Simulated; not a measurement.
**A series of single points on Pd**

System: Pd (Cmcm, 2 atoms in the cell).
Method: DFT, revPBE, plane waves (420 eV) with PAW, scalar-relativistic, spin-polarised.

The 7 runs differ only in the geometry, by an even scaling of the cell at fixed fractional positions.

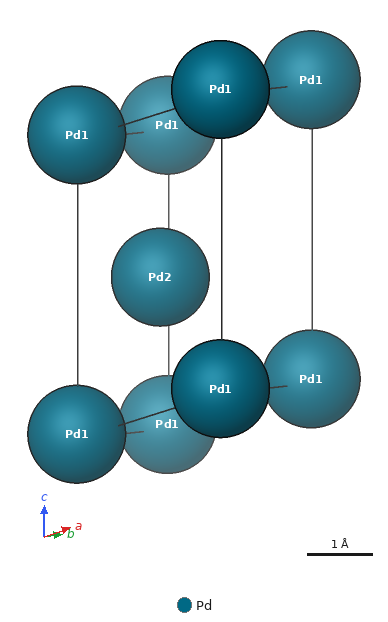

Figure 1. The structure of run 4 (spheres-only view of the reduced cell, seen at an oblique angle; atoms are numbered from 1 in the order of the input).

### Input of run 4
```yaml
crystal:
  lattice:
    - [-2.9329569374, 3.339449251, 1.3236680392]
    - [3.339449251, -2.9329569374, 1.3236680392]
    - [1.8874375589, 1.8874375589, -0.5791766224]
  atoms:
    - { symbol: Pd, position: [0.0079796092, 0.9920203908, 1.0], spin: 0.5 }
    - { symbol: Pd, position: [0.7420203908, 0.2579796092, 0.5], spin: -0.5 }
hamiltonian:
  xc: revpbe
  pseudopotentials:
    kind: paw
    paw:
      Pd: "pseudopotentials/Pd.paw"
basis:
  ecutwfc: 420
  fft_grid_basis: typed
kpoints:
  mp_grid: { grid: [14, 14, 13], shift: [0, 0, 0] }
magnetization:
  spin_polarized: true
scf:
  occupations: { method: fermi_dirac, width: 0.05 }
  lower_state_search: "off"
output:
  stress: true
```

Run 6 differs from it as follows:
```diff
-    - [-2.9329569374, 3.339449251, 1.3236680392]
-    - [3.339449251, -2.9329569374, 1.3236680392]
-    - [1.8874375589, 1.8874375589, -0.5791766224]
+    - [-3.0091714893, 3.4262267366, 1.3580643051]
+    - [3.4262267366, -3.0091714893, 1.3580643051]
+    - [1.9364836959, 1.9364836959, -0.5942268559]
```

### Results, with one run withheld

```csv
run,volume per atom (Å³),"free energy per atom, from the lowest run given (meV)",pressure (GPa)
1,14.440,136.01,25.38
2,15.096,54.94,14.66
3,15.753,12.55,6.39
4,16.409,0.00,0.01
5,17.065,10.40,−4.88
6,17.722,?,?
7,18.378,79.71,−11.43
```

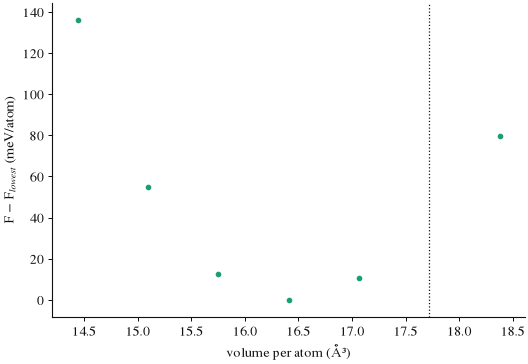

Figure 2. Free energy per atom of the runs given; the dotted line marks run 6.

Fit the runs given and predict run 6.

A cubic polynomial in V^(−2/3) (the Birch–Murnaghan form), fitted to the 6 runs given, misses them by at most 0.02 meV per atom. With x = V^(−2/3) − 0.15680 Å⁻², it reads F = 2.5898 + 2646.1 x + 6.8791e+05 x² + 3.4348e+06 x³ (meV per atom). At run 6 it gives 38.36 meV per atom, and the run itself gives 38.38. The slope of the fit gives a pressure −dF/dV of −8.61 GPa there, and the run prints −8.61 GPa. The fit has its minimum at 16.411 Å³ per atom, where V d²F/dV² gives 139 GPa. Cell shape and fractional positions are held, so this is the stiffness under even scaling; the relaxed bulk modulus wasn't computed.

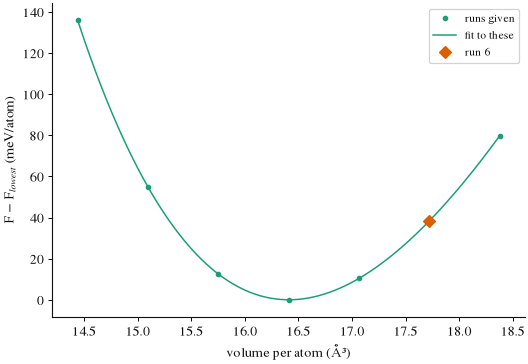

Figure 3. The fit and the withheld run.

### Output, shortened to warnings, some set-up lines, iterations and results (run 6)
```
WARN: the starting moments were not kept: the SCF closed with an absolute magnetisation of 3.0e-6 μB, where they sum to 1 μB in size (2 sites). That is at most 0.1 of that sum. Measured as dr2_m measures the in/out step, that magnetisation stands 3.9e-12 eV from none, at or under the dr2_threshold of 1.0e-7 eV: it is no larger than a step whose dr2_m would equal this threshold. The system may …
Basis set: ecut = 420 eV, 711 PW (Γ)
Symmetry: 2 space group operations
k-points: 687 of 2548 (time reversal used)
Initial density: superposition of atomic densities (chi_scale 0.1, normalization cell)
[...]
SCF iter   1: F=—  HF=-13958.036406 eV  |F-HF|=—  |Δ(HF+E_count)|=         —  Δρ=7.35e-2 (↑7.35e-2 ↓7.35e-2)  dr2=7.44e0  dr2_m=1.80e-1  M=0.000 μB ∫|m|=0.300 μB  β_m=0.30  …
SCF iter   2: F=—  HF=-13956.813188 eV  |F-HF|=—  |Δ(HF+E_count)|=    1.22e0  Δρ=4.25e-2 (↑4.25e-2 ↓4.25e-2)  dr2=2.29e0  dr2_m=1.10e-1  M=-0.000 μB ∫|m|=0.237 μB  β_m=0.30  …
SCF iter   3: F=—  HF=-13956.315169 eV  |F-HF|=—  |Δ(HF+E_count)|=   4.98e-1  Δρ=1.98e-2 (↑1.98e-2 ↓1.98e-2)  dr2=1.24e-1  dr2_m=6.69e-2  M=0.000 μB ∫|m|=0.188 μB  β_m=0.30  …
SCF iter   4: F=—  HF=-13956.329247 eV  |F-HF|=—  |Δ(HF+E_count)|=   1.41e-2  Δρ=1.16e-2 (↑1.16e-2 ↓1.16e-2)  dr2=6.59e-3  dr2_m=4.13e-2  M=-0.000 μB ∫|m|=0.151 μB  β_m=0.30  …
SCF iter   5: F=—  HF=-13956.335843 eV  |F-HF|=—  |Δ(HF+E_count)|=   6.60e-3  Δρ=9.16e-3 (↑9.16e-3 ↓9.16e-3)  dr2=3.36e-3  dr2_m=2.56e-2  M=0.000 μB ∫|m|=0.122 μB  β_m=0.30  …
[... 6 lines ...]
SCF iter  12: F=—  HF=-13956.347266 eV  |F-HF|=—  |Δ(HF+E_count)|=   9.18e-8  Δρ=1.05e-5 (↑1.05e-5 ↓1.01e-5)  dr2=2.30e-7  dr2_m=3.27e-9  M=0.000 μB ∫|m|=0.000 μB  β_m=0.89  …
SCF iter  13: F=—  HF=-13956.347266 eV  |F-HF|=—  |Δ(HF+E_count)|=   1.22e-8  Δρ=1.28e-5 (↑1.16e-5 ↓1.28e-5)  dr2=3.41e-7  dr2_m=3.37e-10  M=0.000 μB ∫|m|=0.000 μB  β_m=0.70  …
SCF iter  14: F=-13956.347266 eV  HF=-13956.347266 eV  |F-HF|=1.77e-8  |Δ(HF+E_count)|=   2.69e-8  Δρ=3.85e-6 (↑2.75e-6 ↓3.85e-6)  dr2=2.56e-8  dr2_m=2.26e-10  M=0.000 μB …
SCF iter  15: F=-13956.347266 eV  HF=-13956.347266 eV  |F-HF|=5.57e-10  |Δ(HF+E_count)|=  6.98e-10  Δρ=7.14e-7 (↑6.02e-7 ↓7.14e-7)  dr2=9.67e-10  dr2_m=1.12e-11  M=0.000 μB …
SCF 1 converged in 15 iterations: F = -13956.347266 eV  dr2 = 9.67e-10
SCF converged after 15 iterations
Magnetization: 0.0000 μB (18.0000 up, 18.0000 down)
Absolute magnetization: 0.0000 μB (∫|ρ↑−ρ↓|, with the PAW one-centre terms)
Spin contamination: 0.0000 ħ² per cell (⟨S²⟩ above its minimum at these occupations)
Per-site moments (μB) at R_I (Å): [(-8.824767272922648e-7, 1.1465144045976563), (9.66006199050413e-7, 1.1465144045976563)]
Free energy (F): -13956.347266 eV
Harris-Foulkes:  -13956.347266 eV  (|F-HF|=5.57e-10)
Internal energy: -13956.316640 eV  (E = F + TS)
E sigma→0 (E₀):  -13956.331953 eV
Entropy (-TS):   -0.030626 eV (-15.313 meV/atom)
Fermi energy:    15.525449 eV
--- Per-component energies (eV) ---
  E_band       = -409.903461
  E_kinetic    = 1023.746182
  E_local      = -4088.752042  (includes V_loc(G=0)·N_el)
  E_nonlocal   = 434.216056
  E_hartree    = 1649.704024
  E_xc         = -335.210213
  E_vxc        = -419.702448  (∫ρ·V_xc dr)
  E_paw        = -7511.837845  (= ΣΔE_a)
  E_vpaw       = -658.820325  (= ΣTr[D̂ρ^β])
  E_aug_tail   = 0.000379  (compensation charges beyond the density's cutoff)
  E_ewald      = -5128.026858
  E_core_change = -0.156323  (= ΣΔE_core)
  E_smearing   = -0.030626  (= −TS)
  E_closure    = 0.000000  (closes the sum)
  Σ components = -13956.347266   (vs F -13956.347266, Δ=0.00e0)
--- Stress (GPa, compression-positive) ---
       -8.799939       0.071497       0.079980
        0.071497      -8.799939       0.079980
        0.079980       0.079980      -8.230685
  P = ⅓ Tr σ = -8.6102 GPa (-86.102 kbar)
```

Warnings of the run: some starting moments were not kept.

Time and hardware: 7 timed runs behind this (revPBE equation of state; inputs of 2 atoms) needed 39 to 48 s of wall time each (median 42 s), on 2 threads (processor not recorded). The program was a development build.
